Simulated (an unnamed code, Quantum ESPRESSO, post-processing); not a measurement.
# Thickness dependence of 2H-MoSe2, part 3 of 8

Aim: screening, gap and ionisation potential of 2H-MoSe2 against the number of layers.

Quantum ESPRESSO 7.5; plane-wave DFT, PBEsol, GBRV ultrasoft pseudopotentials; geometry by the unnamed code with PAW datasets.

So far. Step 3 (SCF with pw.x, 1 layer: no field): The run needed 11 iterations to bring the estimated error under 1e-09 Ry; the largest force on any atom, held or free, is 0.40 eV/Å. Step 6 (Electrostatic potential, 1 layer): The slope in the vacuum is 0.100 eV/Å for an applied 0.10 V/Å, as it should be.

### Step 7. Band structure, 1 layer: no field

The density is frozen and the levels are solved along a path.

Contents of n1.f0.bands.in:

```
&control
  prefix = 'n1.f0.bands'
  outdir = './out'
  pseudo_dir = './pseudo'
  calculation = 'bands'
  tefield = .true.
  dipfield = .true.
/
&system
  ibrav = 0
  nat = 3
  ntyp = 2
  ecutwfc = 40
  ecutrho = 200
  occupations = 'smearing'
  smearing = 'fd'
  degauss = 0.004
  edir = 3
  emaxpos = 0.97
  eopreg = 0.04
  eamp = 0.0
  nbnd = 17
/
&electrons
  conv_thr = 1e-07
  mixing_beta = 0.4
  electron_maxstep = 120
  mixing_mode = 'local-TF'
/
ATOMIC_SPECIES
  Se  78.9710  se_pbesol_v1.uspp.F.UPF
  Mo  95.9500  mo_pbesol_v1.uspp.F.UPF
CELL_PARAMETERS angstrom
  3.31989393978371 0.00000000000000 -0.00000000000000
  -1.65994696989186 2.87511248972270 -0.00000000000000
  -0.00000000000000 -0.00000000000000 20.53106367360000
ATOMIC_POSITIONS crystal
  Se  0.333333333333 0.666666666667 0.418712281309
  Mo  0.000000000000 -0.000000000000 0.500000000199
  Se  0.333333333333 0.666666666667 0.581287718492
K_POINTS crystal_b
4
  0.0000000000 0.0000000000 0.0000000000 12
  0.5000000000 0.0000000000 0.0000000000 12
  0.3333333333 0.3333333333 0.0000000000 12
  0.0000000000 0.0000000000 0.0000000000 1
```

The run is started by

```console
$ cp -r out/n1.f0.save out/n1.f0.bands.save
$ cp out/n1.f0.xml out/n1.f0.bands.xml
$ OMP_NUM_THREADS=1 mpirun -n 4 pw.x -nk 4 -in n1.f0.bands.in > n1.f0.bands.out
```

The log of the run:

```text
[banner, memory and clock lines left out]
Program PWSCF v.7.5 starts

          URL

     Presently no symmetry can be used with electric field

     Atomic positions and unit cell read from directory:
     ./out/n1.f0.bands.save/

     G-vector sticks info

     bravais-lattice index     =            0
     lattice parameter (alat)  =       6.2737  a.u.
     unit-cell volume          =    1322.4739 (a.u.)^3
     number of atoms/cell      =            3
     number of atomic types    =            2
     number of electrons       =        26.00
     number of Kohn-Sham states=           17
     kinetic-energy cutoff     =      40.0000  Ry
     charge density cutoff     =     200.0000  Ry
     Exchange-correlation= SLA  PW   PSX  PSC
                           (   1   4  10   8   0   0   0)

     celldm(1)=   6.273690  celldm(2)=   0.000000  celldm(3)=   0.000000
     celldm(4)=   0.000000  celldm(5)=   0.000000  celldm(6)=   0.000000

     crystal axes: (cart. coord. in units of alat)
               a(1) = (   1.000000   0.000000  -0.000000 )
               a(2) = (  -0.500000   0.866025  -0.000000 )
               a(3) = (  -0.000000  -0.000000   6.184253 )

     reciprocal axes: (cart. coord. in units 2 pi/alat)
               b(1) = (  1.000000  0.577350  0.000000 )
               b(2) = (  0.000000  1.154701  0.000000 )
               b(3) = (  0.000000  0.000000  0.161701 )

     PseudoPot. # 1 for Se read from file:
     ./pseudo/se_pbesol_v1.uspp.F.UPF
     Pseudo is Ultrasoft + core correction, Zval =  6.0
     Generated by new atomic code, or converted to UPF format
     Using radial grid of  877 points,  6 beta functions with:
                l(1) =   0
                l(2) =   0
                l(3) =   1
                l(4) =   1
                l(5) =   2
                l(6) =   2
     Q(r) pseudized with  8 coefficients,  rinner =    1.300   1.300   1.300
                                                       1.300   1.300

     PseudoPot. # 2 for Mo read from file:
     ./pseudo/mo_pbesol_v1.uspp.F.UPF
     Pseudo is Ultrasoft + core correction, Zval = 14.0
     Generated by new atomic code, or converted to UPF format
     Using radial grid of  889 points,  6 beta functions with:
                l(1) =   0
                l(2) =   0
                l(3) =   1
                l(4) =   1
                l(5) =   2
                l(6) =   2
     Q(r) pseudized with  6 coefficients,  rinner =    1.000   1.000   1.000
                                                       1.000   1.000

     atomic species   valence    mass     pseudopotential
     Se                6.00    78.97100     Se( 1.00)
     Mo               14.00    95.95000     Mo( 1.00)

     No symmetry found

   Cartesian axes

     site n.     atom                  positions (alat units)
         1        Se     tau(   1) = (  -0.0000000   0.5773503   2.5894226  )
         2        Mo     tau(   2) = (   0.0000000   0.0000000   3.0921264  )
         3        Se     tau(   3) = (  -0.0000000   0.5773503   3.5948302  )

     number of k points=    37  Fermi-Dirac smearing, width (Ry)=  0.0040
                       cart. coord. in units 2pi/alat
        k(    1) = (   0.0000000   0.0000000   0.0000000), wk =   0.0540541
        k(    2) = (   0.0416667   0.0240563   0.0000000), wk =   0.0540541
        k(    3) = (   0.0833333   0.0481125   0.0000000), wk =   0.0540541
        k(    4) = (   0.1250000   0.0721688   0.0000000), wk =   0.0540541
        k(    5) = (   0.1666667   0.0962250   0.0000000), wk =   0.0540541
        k(    6) = (   0.2083333   0.1202813   0.0000000), wk =   0.0540541
        k(    7) = (   0.2500000   0.1443376   0.0000000), wk =   0.0540541
        k(    8) = (   0.2916667   0.1683938   0.0000000), wk =   0.0540541
        k(    9) = (   0.3333333   0.1924501   0.0000000), wk =   0.0540541
        k(   10) = (   0.3750000   0.2165064   0.0000000), wk =   0.0540541
        k(   11) = (   0.4166667   0.2405626   0.0000000), wk =   0.0540541
        k(   12) = (   0.4583333   0.2646189   0.0000000), wk =   0.0540541
        k(   13) = (   0.5000000   0.2886751   0.0000000), wk =   0.0540541
        k(   14) = (   0.4861111   0.3127314   0.0000000), wk =   0.0540541
        k(   15) = (   0.4722222   0.3367877   0.0000000), wk =   0.0540541
        k(   16) = (   0.4583333   0.3608439   0.0000000), wk =   0.0540541
        k(   17) = (   0.4444444   0.3849002   0.0000000), wk =   0.0540541
        k(   18) = (   0.4305556   0.4089564   0.0000000), wk =   0.0540541
        k(   19) = (   0.4166667   0.4330127   0.0000000), wk =   0.0540541
        k(   20) = (   0.4027778   0.4570690   0.0000000), wk =   0.0540541
        k(   21) = (   0.3888889   0.4811252   0.0000000), wk =   0.0540541
        k(   22) = (   0.3750000   0.5051815   0.0000000), wk =   0.0540541
        k(   23) = (   0.3611111   0.5292377   0.0000000), wk =   0.0540541
        k(   24) = (   0.3472222   0.5532940   0.0000000), wk =   0.0540541
        k(   25) = (   0.3333333   0.5773503   0.0000000), wk =   0.0540541
        k(   26) = (   0.3055556   0.5292377   0.0000000), wk =   0.0540541
        k(   27) = (   0.2777778   0.4811252   0.0000000), wk =   0.0540541
        k(   28) = (   0.2500000   0.4330127   0.0000000), wk =   0.0540541
        k(   29) = (   0.2222222   0.3849002   0.0000000), wk =   0.0540541
        k(   30) = (   0.1944444   0.3367877   0.0000000), wk =   0.0540541
        k(   31) = (   0.1666667   0.2886751   0.0000000), wk =   0.0540541
        k(   32) = (   0.1388889   0.2405626   0.0000000), wk =   0.0540541
        k(   33) = (   0.1111111   0.1924501   0.0000000), wk =   0.0540541
        k(   34) = (   0.0833333   0.1443376   0.0000000), wk =   0.0540541
        k(   35) = (   0.0555556   0.0962250   0.0000000), wk =   0.0540541
        k(   36) = (   0.0277778   0.0481125   0.0000000), wk =   0.0540541
        k(   37) = (   0.0000000   0.0000000   0.0000000), wk =   0.0540541

     Dense  grid:    63133 G-vectors     FFT dimensions: (  30,  30, 180)

     Smooth grid:    45253 G-vectors     FFT dimensions: (  25,  25, 160)

     The potential is recalculated from file :
     ./out/n1.f0.bands.save/charge-density

     negative rho (up, down):  2.961E-03 0.000E+00

     Adding external electric field

     Computed dipole along edir(3) :
        Dipole                0.0000 Ry au,          0.0001 Debye
        Dipole field          0.0000 Ry au,

        Potential amp.       -0.0000 Ry
        Total length         37.2462 bohr

     Starting wfcs are   21 randomized atomic wfcs

     Band Structure Calculation
     Davidson diagonalization with overlap

[...]
-2.7049  -2.5058  -1.7910  -1.6914  -0.8532   2.1515   2.2725   2.3526
     2.4415

          k = 0.0833 0.0481 0.0000 (  5663 PWs)   bands (ev):

   -61.3637 -35.5259 -35.3784 -35.3658 -14.6759 -13.7143  -5.8689  -2.9746
    -2.7166  -2.6351  -1.9044  -1.5930  -0.8781   1.9587   2.0604   2.3360
     2.3781

          k = 0.1250 0.0722 0.0000 (  5669 PWs)   bands (ev):

   -61.3620 -35.5219 -35.3979 -35.3702 -14.5632 -13.6527  -5.7332  -3.2485
    -2.9776  -2.5225  -2.0717  -1.5506  -0.9358   1.7337   1.7728   2.1805
     2.5295

          k = 0.1667 0.0962 0.0000 (  5685 PWs)   bands (ev):

   -61.3597 -35.5166 -35.4232 -35.3761 -14.4112 -13.5696  -5.5614  -3.5805
    -3.2683  -2.3732  -2.2702  -1.6052  -1.0431   1.4606   1.6901   1.9979
     2.7014

          k = 0.2083 0.1203 0.0000 (  5665 PWs)   bands (ev):

   -61.3571 -35.5105 -35.4525 -35.3828 -14.2258 -13.4686  -5.3799  -3.9320
    -3.5844  -2.4799  -2.1960  -1.7452  -1.2013   1.2894   1.7421   1.8104
     2.8716

          k = 0.2500 0.1443 0.0000 (  5661 PWs)   bands (ev):

   -61.3544 -35.5039 -35.4837 -35.3901 -14.0154 -13.3546  -5.2458  -4.2453
    -3.9215  -2.6848  -2.0025  -1.9234  -1.3798   1.2275   1.6372   1.9026
     3.0247

          k = 0.2917 0.1684 0.0000 (  5647 PWs)   bands (ev):

   -61.3516 -35.5148 -35.4973 -35.3974 -13.7907 -13.2340  -5.2707  -4.4182
    -4.2669  -2.8731  -2.0949  -1.8071  -1.5239   1.2525   1.4927   2.1251
     3.1524

          k = 0.3333 0.1925 0.0000 (  5653 PWs)   bands (ev):

   -61.3490 -35.5436 -35.4912 -35.4041 -13.5658 -13.1148  -5.4864  -4.5992
    -4.4283  -3.0365  -2.2357  -1.6255  -1.5846   1.3337   1.3861   2.3651
     3.2519

          k = 0.3750 0.2165 0.0000 (  5653 PWs)   bands (ev):

   -61.3467 -35.5683 -35.4859 -35.4099 -13.3580 -13.0064  -5.7619  -4.8927
    -4.3992  -3.1689  -2.3397  -1.5476  -1.4726   1.3196   1.4443   2.5855
     3.3242

          k = 0.4167 0.2406 0.0000 (  5655 PWs)   bands (ev):

   -61.3450 -35.5871 -35.4819 -35.4143 -13.1873 -12.9189  -6.0040  -5.1227
    -4.3885  -3.2661  -2.4090  -1.4459  -1.3593   1.2871   1.5603   2.7580
     3.3724

          k = 0.4583 0.2646 0.0000 (  5649 PWs)   bands (ev):

   -61.3439 -35.5989 -35.4793 -35.4171 -13.0742 -12.8618  -6.1666  -5.2694
    -4.3923  -3.3255  -2.4483  -1.3436  -1.2908   1.2764   1.6537   2.8655
     3.3998

          k = 0.5000 0.2887 0.0000 (  5652 PWs)   bands (ev):

   -61.3436 -35.6029 -35.4785 -35.4181 -13.0345 -12.8419  -6.2237  -5.3198
    -4.3956  -3.3454  -2.4609  -1.3013  -1.2680   1.2747   1.6908   2.9017
     3.4086

          k = 0.4861 0.3127 0.0000 (  5646 PWs)   bands (ev):

   -61.3435 -35.6024 -35.4784 -35.4192 -13.0310 -12.8395  -6.2131  -5.3218
    -4.3919  -3.3564  -2.4579  -1.4653  -1.1477   1.2796   1.6948   2.9139
     3.3639

          k = 0.4722 0.3368 0.0000 (  5642 PWs)   bands (ev):

   -61.3434 -35.6007 -35.4781 -35.4226 -13.0207 -12.8325  -6.1814  -5.3279
    -4.3810  -3.3867  -2.4509  -1.6886  -1.0504   1.2909   1.7089   2.9452
     3.2473

          k = 0.4583 0.3608 0.0000 (  5632 PWs)   bands (ev):

   -61.3432 -35.5979 -35.4776 -35.4282 -13.0040 -12.8212  -6.1290  -5.3390
    -4.3638  -3.4295  -2.4442  -1.9514  -0.9819   1.2984   1.7393   2.9503
     3.1310

          k = 0.4444 0.3849 0.0000 (  5628 PWs)   bands (ev):

   -61.3430 -35.5940 -35.4770 -35.4357 -12.9818 -12.8062  -6.0565  -5.3560
    -4.3417  -3.4763  -2.4428  -2.2445  -0.9322   1.2909   1.7925   2.8136
     3.1550

          k = 0.4306 0.4090 0.0000 (  5628 PWs)   bands (ev):

   -61.3427 -35.5891 -35.4763 -35.4449 -12.9549 -12.7881  -5.9649  -5.3799
    -4.3166  -3.5191  -2.5573  -2.4509  -0.8915   1.2620   1.8696   2.6277
     3.2428

          k = 0.4167 0.4330 0.0000 (  5646 PWs)   bands (ev):

   -61.3423 -35.5833 -35.4755 -35.4555 -12.9249 -12.7681  -5.8554  -5.4106
    -4.2915  -3.5516  -2.8782  -2.4707  -0.8522   1.2124   1.9657   2.4502
     3.3448

          k = 0.4028 0.4571 0.0000 (  5626 PWs)   bands (ev):

   -61.3420 -35.5767 -35.4747 -35.4670 -12.8933 -12.7473  -5.7297  -5.4471
    -4.2703  -3.5699  -3.1944  -2.5026  -0.8091   1.1466   2.0728   2.2960
     3.4476

          k = 0.3889 0.4811 0.0000 (  5610 PWs)   bands (ev):

   -61.3416 -35.5694 -35.4790 -35.4739 -12.8621 -12.7269  -5.5902  -5.4867
    -4.2610  -3.5732  -3.4905  -2.5446  -0.7601   1.0707   2.1712   2.1827
     3.5426

          k = 0.3750 0.5052 0.0000 (  5618 PWs)   bands (ev):

   -61.3413 -35.5616 -35.4910 -35.4732 -12.8335 -12.7085  -5.5256  -5.4408
    -4.2809  -3.7405  -3.5636  -2.5924  -0.7070   0.9924   2.0782   2.2863
     3.6229

          k = 0.3611 0.5292 0.0000 (  5610 PWs)   bands (ev):

   -61.3411 -35.5539 -35.5022 -35.4726 -12.8098 -12.6936  -5.5593  -5.2892
    -4.3610  -3.9017  -3.5465  -2.6389  -0.6556   0.9215   2.0161   2.3739
     3.6831

          k = 0.3472 0.5533 0.0000 (  5604 PWs)   bands (ev):

   -61.3409 -35.5471 -35.5112 -35.4723 -12.7938 -12.6836  -5.5829  -5.1554
    -4.4870  -3.9651  -3.5296  -2.6746  -0.6161   0.8702   1.9822   2.4345
     3.7198

          k = 0.3333 0.5774 0.0000 (  5598 PWs)   bands (ev):

   -61.3409 -35.5441 -35.5150 -35.4721 -12.7879 -12.6800  -5.5916  -5.0941
    -4.5546  -3.9778  -3.5221  -2.6887  -0.6005   0.8509   1.9721   2.4569
     3.7319

          k = 0.3056 0.5292 0.0000 (  5598 PWs)   bands (ev):

   -61.3411 -35.5518 -35.5036 -35.4728 -12.8159 -12.6964  -5.5496  -5.2588
    -4.3422  -3.9480  -3.5571  -2.6245  -0.6687   0.9295   1.9998   2.3575
     3.6893

          k = 0.2778 0.4811 0.0000 (  5630 PWs)   bands (ev):

   -61.3420 -35.5593 -35.4840 -35.4748 -12.9077 -12.7489  -5.4358  -5.4110
    -4.1128  -3.7739  -3.6368  -2.4520  -0.8354   1.1067   2.0443   2.0869
     3.5894

          k = 0.2500 0.4330 0.0000 (  5636 PWs)   bands (ev):

   -61.3436 -35.5586 -35.4785 -35.4634 -13.0662 -12.8371  -5.4852  -5.1681
    -4.1026  -3.7055  -3.3901  -2.2249  -1.0163   1.2443   1.7697   2.0456
     3.4847

          k = 0.2222 0.3849 0.0000 (  5644 PWs)   bands (ev):

   -61.3458 -35.5484 -35.4837 -35.4436 -13.2816 -12.9549  -5.4066  -4.8281
    -4.1838  -3.7235  -2.9777  -1.9873  -1.1585   1.1833   1.6092   1.9674
     3.4077

          k = 0.1944 0.3368 0.0000 (  5656 PWs)   bands (ev):

   -61.3485 -35.5291 -35.4902 -35.4251 -13.5345 -13.0923  -5.2475  -4.4155
    -4.3021  -3.6640  -2.6015  -1.7699  -1.2590   1.0389   1.5830   1.8261
     3.3401

          k = 0.1667 0.2887 0.0000 (  5638 PWs)   bands (ev):

   -61.3517 -35.5025 -35.4976 -35.4086 -13.8021 -13.2375  -5.1375  -4.3353
    -3.9887  -3.4883  -2.3196  -1.5953  -1.3187   1.0226   1.5819   1.6742
     3.2377

          k = 0.1389 0.2406 0.0000 (  5661 PWs)   bands (ev):

   -61.3550 -35.5054 -35.4712 -35.3944 -14.0632 -13.3795  -5.2301  -4.1300
    -3.6423  -3.1401  -2.2259  -1.4795  -1.2714   1.1365   1.5674   1.6501
     3.0761

          k = 0.1111 0.1925 0.0000 (  5665 PWs)   bands (ev):

   -61.3582 -35.5129 -35.4386 -35.3827 -14.2996 -13.5085  -5.4392  -3.7741
    -3.3592  -2.6935  -2.3164  -1.4318  -1.1193   1.3289   1.5532   1.8282
     2.8643

          k = 0.0833 0.1443 0.0000 (  5673 PWs)   bands (ev):

   -61.3610 -35.5196 -35.4082 -35.3736 -14.4972 -13.6165  -5.6554  -3.3896
    -3.0753  -2.4689  -2.2832  -1.4555  -0.9758   1.6058   1.6631   2.0662
     2.6344

          k = 0.0556 0.0962 0.0000 (  5665 PWs)   bands (ev):

   -61.3632 -35.5248 -35.3836 -35.3671 -14.6455 -13.6977  -5.8316  -3.0495
    -2.7876  -2.6064  -1.9807  -1.5451  -0.8914   1.8844   1.9633   2.2834
     2.4282

          k = 0.0278 0.0481 0.0000 (  5675 PWs)   bands (ev):

   -61.3646 -35.5282 -35.3675 -35.3633 -14.7374 -13.7480  -5.9450  -2.8135
    -2.6972  -2.5329  -1.8062  -1.6738  -0.8556   2.1256   2.2854   2.3150
     2.4286

          k = 0.0000 0.0000 0.0000 (  5683 PWs)   bands (ev):

   -61.3651 -35.5293 -35.3620 -35.3620 -14.7684 -13.7651  -5.9840  -2.7286
    -2.7286  -2.4128  -1.7506  -1.7506  -0.8467   2.2344   2.2344   2.4790
     2.4790

     XML data file, pseudopotentials, collected wavefunctions

```

Numbers from this step:

| Quantity | Value |
| --- | --- |
| dipole along the normal | 2.08e-5 e·Å |
| valence top, on the run's zero | -0.6005 eV |
| conduction bottom, on the run's zero | 0.8509 eV |

Band numbers count within the set of bands kept for display. Electronic bands along the path, in eV, zero at the highest filled level of the SCF mesh; v1 is the highest filled band, c1 the lowest empty one:

```
point     v4     v3     v2     v1    c1    c2    c3    c4
    Γ  -1.81  -1.15  -1.15  -0.25  2.83  2.83  3.08  3.08
    M  -2.74  -1.86  -0.70  -0.67  1.88  2.29  3.50  4.01
    K  -3.38  -2.92  -2.09   0.00  1.45  2.57  3.06  4.33
    Γ  -1.81  -1.15  -1.15  -0.25  2.83  2.83  3.08  3.08
```

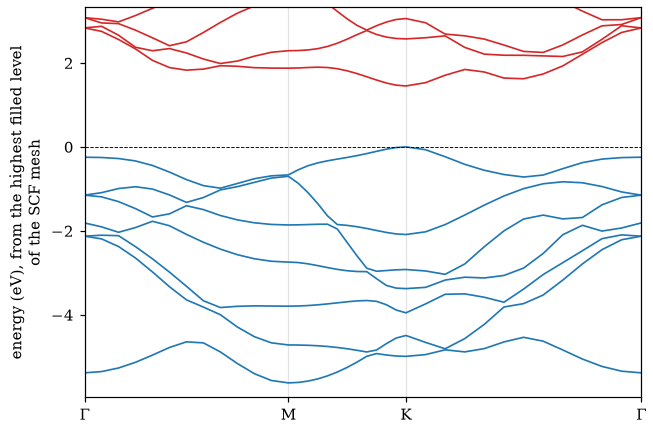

Electronic bands along the path; lines of filled and empty bands in two colours.

Along this path the valence top lies at K and the conduction bottom at K.

### Step 8. Polarisability from the dipole between 0 and 0.1 V/A, 1 layer

Numbers from this step:

- change of slope in the vacuum: 0.09999 eV/Å
- polarisability a cell: 4.218 Å³
- sheet polarisability 4πα/A: 5.554 Å

The change of the potential energy, second field less first by z:

```
z (Å)  change of the potential energy, second field less first (eV)
    0                                                        -0.374
    2                                                        -0.548
    4                                                        -0.348
    6                                                        -0.150
    8                                                       -0.0147
   10                                                      -0.00173
   12                                                       0.00711
   14                                                         0.101
   16                                                         0.296
   18                                                         0.496
   20                                                         0.542
```

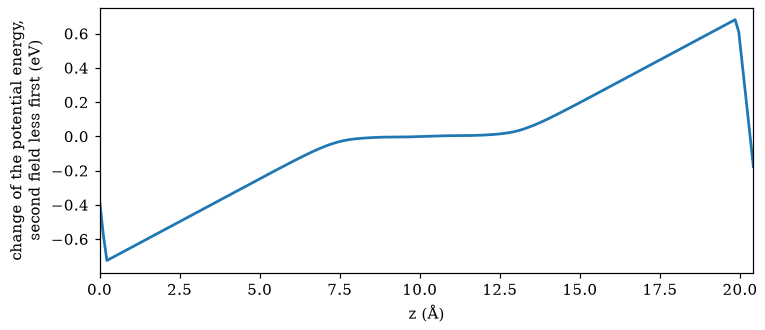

Change of the potential energy, second field less first, plotted against z.

(Part 3 of 8 ends here.)

[Logs are printed without paths, hosts, clocks, repeated set-up lines and the standing remarks that a program may print on its own settings, such as how far it seeks lower states.]

[Hosts, paths, dates, database ids (printed as entryN), source tags and the programs' standing remarks are cut or masked in the printed files.]

[Maps of the electrostatic potential energy from the unnamed code leave out the sawtooth potential of an applied field or a dipole correction, so their vacuum need not be flat; planar profiles and work functions include it.]
